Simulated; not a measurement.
# CH2CoO3−: geometry and frequencies

Wanted for CH2CoO3−: geometry and frequencies. Charge -1.

Computed with an electronic-structure code (the levels named in each step, unless a step's input says otherwise).

## (1) Starting point

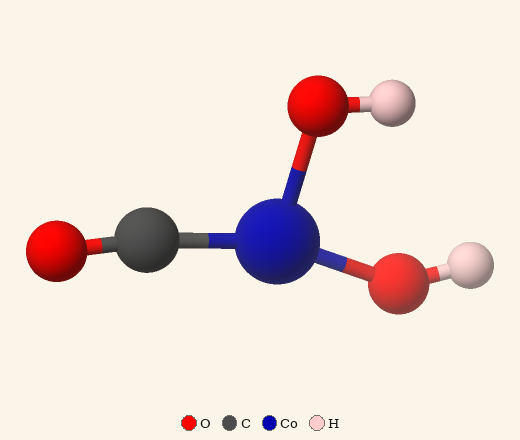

The starting structure, seen from a chosen angle (oxygen red, carbon dark grey, cobalt blue, hydrogen pink).

As a file:

```xyz
7

O     2.5658    0.3463   -0.5363
C     1.4216    0.2099   -0.2882
Co   -0.2144   -0.2081   -0.0263
O    -1.6976   -1.1093   -0.0009
O    -0.8676    1.3665    0.7760
H    -2.6178   -1.0976    0.2453
H    -1.7992    1.1835    0.9377
```

## (2) A rough first relaxation, PBE-D4/def2-SVPD

File input.yaml:

```yaml
crystal:
  periodic: [false, false, false]
  atoms:
    - { symbol: O, position_ang: [2.56582, 0.34627, -0.5363] }
    - { symbol: C, position_ang: [1.42156, 0.20994, -0.28824] }
    - { symbol: Co, position_ang: [-0.21435, -0.2081, -0.02631] }
    - { symbol: O, position_ang: [-1.69757, -1.10927, -0.00093] }
    - { symbol: O, position_ang: [-0.86759, 1.3665, 0.77599] }
    - { symbol: H, position_ang: [-2.61779, -1.09758, 0.24526] }
    - { symbol: H, position_ang: [-1.79921, 1.18352, 0.93772] }
total_charge: -1
basis:
  gaussian: { orbitals: def2-SVPD }
hamiltonian:
  xc: pbe
  dispersion: d4
relax:
  f_tol: 0.03
  max_steps: 200
```

On the command line:

```sh
$ dft run input.yaml --threads 4 --pin off --max-ram 10240MiB --backend cpu --events-out ev --progress --plain --runs-dir out
```

Output (excerpt; [...] marks lines left out):

```text
Warning: RAYON_NUM_THREADS=4 ignored (pool sized by the plan → 4); use --threads N
[...]
Functional definition: PBE
[...]
1237 factors; their error is unknown
[...]
mean field -44816.94805507 eV, -1646.9924630053 hartree, gradient 2.6e-5 eV, S^2 0.000000; 3 other end points of the search recorded, 0 dependent functions left out
[...]
reference -44816.94810406 eV, -1646.9924648058 hartree; 30, 30 occupied and 109, 109 virtual orbitals, 1237 factors
relax step   1: F+E_penalty+E_count = -44817.08429341 eV  Δ(F+E_penalty+E_count) = +0.000e0 eV  max|allowed force component| = 1.231e0 eV/Å  Δτ_max = 0.0000 Å  (135 SCF iters, accepted)
[...]
Total energy: -44817.42300323 eV, -1647.0099170282 hartree
Atom 0 at     2.468554     0.254960    -0.385735 Å, force     0.013057     0.002129    -0.004169 eV/Å
Atom 1 at     1.291938     0.160210    -0.237094 Å, force    -0.028815    -0.006720     0.006430 eV/Å
Atom 2 at    -0.370442    -0.103690    -0.080399 Å, force     0.012182     0.004657    -0.002347 eV/Å
Atom 3 at    -1.971987    -0.976958    -0.306468 Å, force     0.002632     0.001341    -0.000046 eV/Å
Atom 4 at    -0.750474     1.464498     0.806695 Å, force     0.005891    -0.000298     0.002081 eV/Å
Atom 5 at    -2.150357    -1.494400     0.502709 Å, force     0.000472    -0.002227     0.000371 eV/Å
Atom 6 at    -1.726362     1.386660     0.807482 Å, force    -0.005419     0.001118    -0.002321 eV/Å
Dipole moment:    -0.146253    -0.271761     0.087156 e Å
```

Run time: 28 s. Hardware: 4 threads of Arm Neoverse V2, shared host; peak memory 0.21 GiB.

Step by step:

| step | energy from step 1 (eV) | largest force component (eV/Å) |
| --- | --- | --- |
| 1 | 0.0000 | 1.2310 |
| 2 | -0.0897 | 0.9283 |
| 3 | -0.1332 | 0.2325 |
| 4 | -0.1369 | 0.1027 |
| 5 | -0.1410 | 0.1925 |
| 6 | -0.1444 | 0.8075 |
| 7 | -0.2305 | 0.5606 |
| 8 | -0.2736 | 0.6674 |
| 9 | -0.2362 | 1.8747 |
| 10 | -0.3125 | 0.3355 |
| 11 | -0.3276 | 0.1550 |
| 12 | -0.3348 | 0.0609 |
| 13 | -0.3371 | 0.1895 |
| 14 | -0.3379 | 0.0660 |
| 15 | -0.3384 | 0.0492 |
| 16 | -0.3385 | 0.0775 |
| 17 | -0.3387 | 0.0288 |

Step 1 is the start. Step 9 was tried and not accepted.

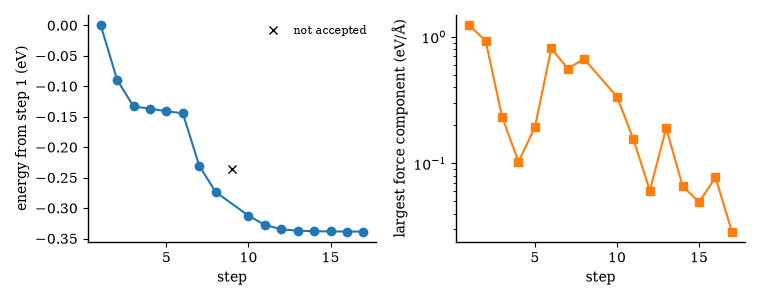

Energy and largest force along the relaxation.

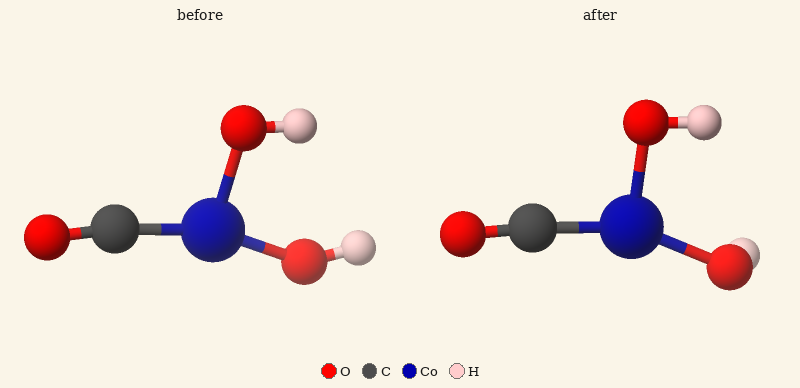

Before and after, at one scale.

Before: Bond lengths: O1–C2 1.179 Å, C2–Co3 1.709 Å, Co3–O4 1.736 Å, Co3–O5 1.884 Å, O4–H6 0.953 Å, O5–H7 0.963 Å. Angles: O1–C2–Co3 171.9°, C2–Co3–O4 161.3°, C2–Co3–O5 101.1°, O4–Co3–O5 97.6°, Co3–O4–H6 145.4°, Co3–O5–H7 104.4°.

After: Bond lengths: O1–C2 1.190 Å, C2–Co3 1.690 Å, Co3–O4 1.838 Å, Co3–O5 1.841 Å, O4–H6 0.977 Å, O5–H7 0.979 Å. Angles: O1–C2–Co3 175.2°, C2–Co3–O4 156.9°, C2–Co3–O5 96.6°, O4–Co3–O5 106.5°, Co3–O4–H6 108.0°, Co3–O5–H7 98.0°.

[end of part 1 of 2]
